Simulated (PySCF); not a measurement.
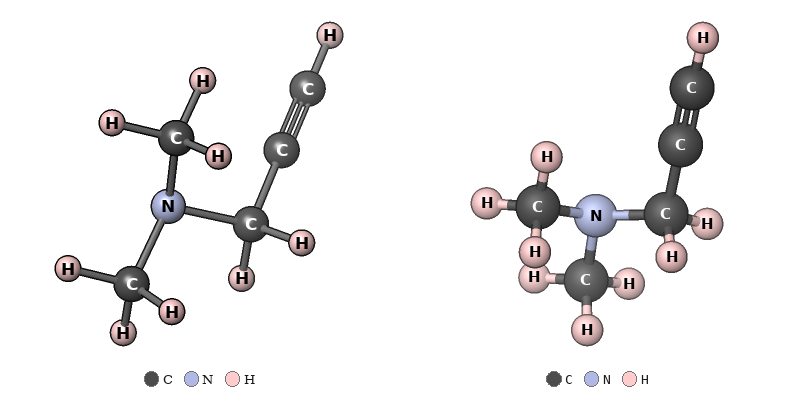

Two views of one molecule.

The geometry was computed by an optimisation with GFN2-xTB. No frequency run is at hand to confirm it as a minimum.

What is the molecular formula?

C₅H₉N, 15 atoms: 5 carbon, 9 hydrogen and 1 nitrogen.

What is its SMILES?

C#CCN(C)C

How many bonds of each kind are drawn?

9 C–H, 3 C–N, 2 C–C.

Name some functional groups or characteristic bonds that it holds.

Among them: tertiary amine, alkyne.

The parts below concern this one geometry. Atoms keep their numbers from picture to picture.

### Shape

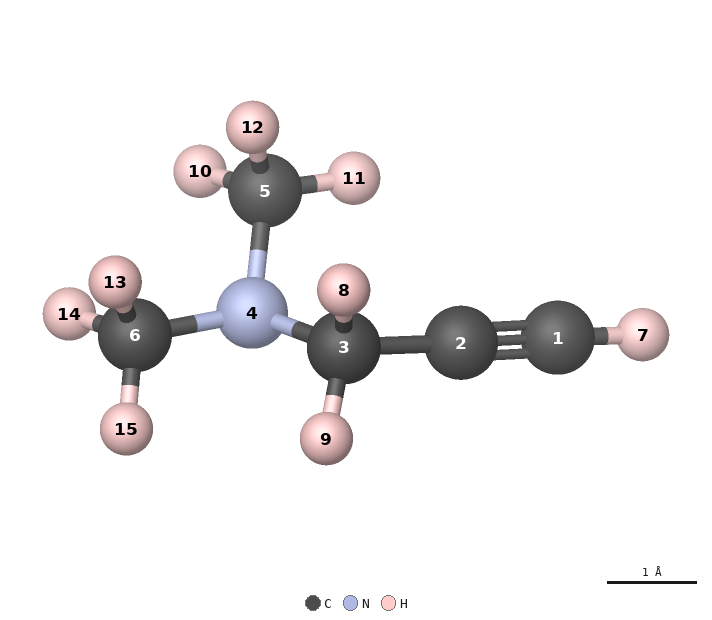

Numbered structure. No frequency run is at hand to confirm it as a minimum.

Estimate the angles C1–C2–C3, C2–C1–H7, C2–C3–H9, C3–N4–C5, C3–N4–C6, N4–C3–H8, N4–C3–H9, N4–C5–H12, N4–C6–H13, N4–C6–H14, N4–C6–H15, C5–N4–C6.

```json
{"angle": "C1–C2–C3", "degrees": "179.1"}
{"angle": "C2–C1–H7", "degrees": "179.1"}
{"angle": "C2–C3–H9", "degrees": "108.3"}
{"angle": "C3–N4–C5", "degrees": "111.6"}
{"angle": "C3–N4–C6", "degrees": "111.3"}
{"angle": "N4–C3–H8", "degrees": "112.0"}
{"angle": "N4–C3–H9", "degrees": "108.1"}
{"angle": "N4–C5–H12", "degrees": "112.7"}
{"angle": "N4–C6–H13", "degrees": "112.9"}
{"angle": "N4–C6–H14", "degrees": "108.8"}
{"angle": "N4–C6–H15", "degrees": "109.5"}
{"angle": "C5–N4–C6", "degrees": "111.4"}
```

### Dipole moment

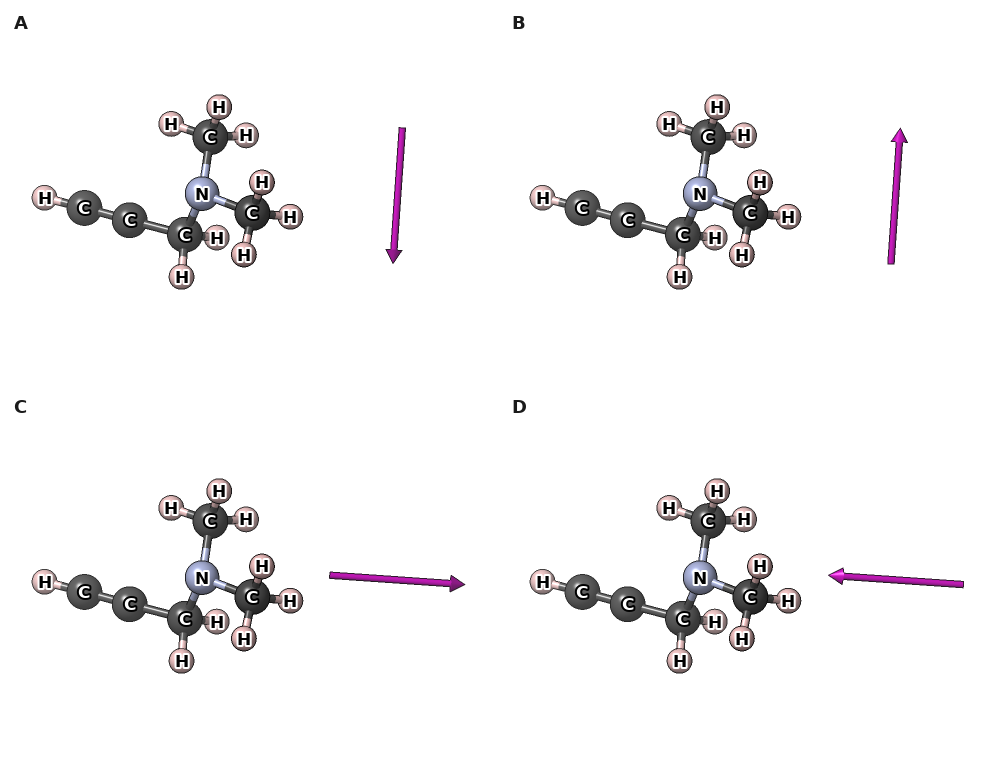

The same molecule four times, each with an arrow. No frequency run is at hand to confirm it as a minimum. Properties computed with CAM-B3LYP/def2-SVPD, gas phase (PySCF 2.14.0).

Which arrow points along the dipole moment, from the negative to the positive end?

C. The dipole moment is 0.97 D.

### Polarisability

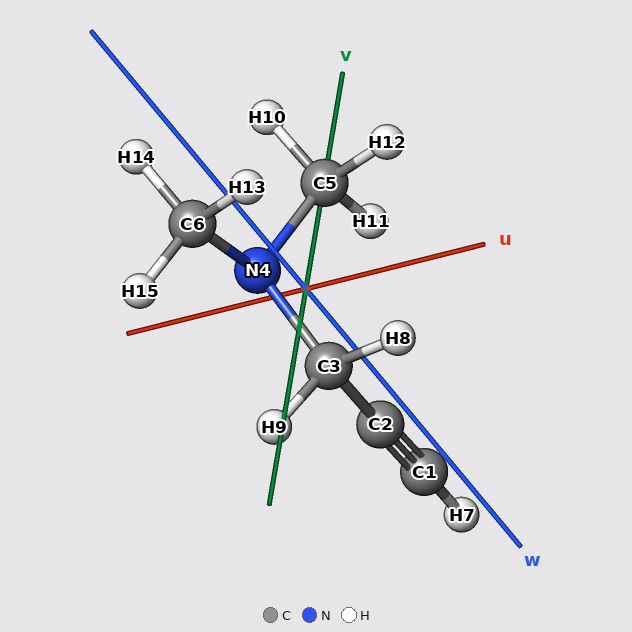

The lines u, v and w are the principal axes of the static dipole polarisability. No frequency run is at hand to confirm it as a minimum. Method: CAM-B3LYP/def2-SVPD (PySCF 2.14.0).

Along which axis is the molecule most polarisable, and along which least?

Most along w (close to the long direction C1···C6), least along u.

Give the three principal values.

u 56.4, v 61.9, w 86.3 bohr³; mean 68.2, anisotropy 27.6 bohr³.

### Excitation

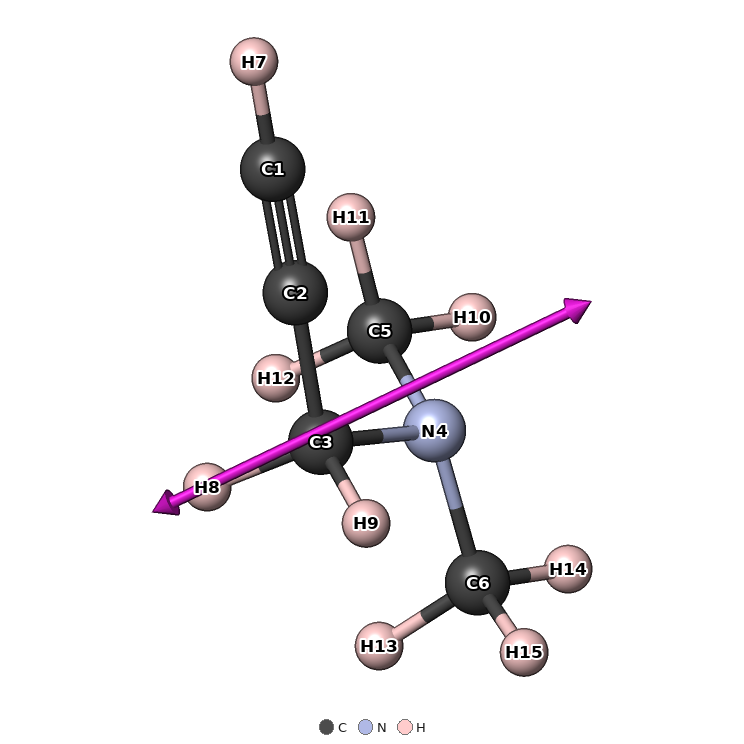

The double arrow shows the direction of the transition dipole to excited singlet state 1 (its length means nothing). No frequency run is at hand to confirm it as a minimum. Method: TDDFT CAM-B3LYP/def2-SVPD, vertical, gas phase, core orbitals frozen in the response (PySCF 2.14.0).

Where does the transition lie, and how strong is it?

6.13 eV (202 nm), oscillator strength 0.022, mainly HOMO → LUMO (weight 0.85); transition dipole 0.97 D.

Time and hardware: the TDDFT CAM-B3LYP/def2-SVPD run behind this (15 atoms in its input) took 32 s of wall time on one thread (processor not recorded).
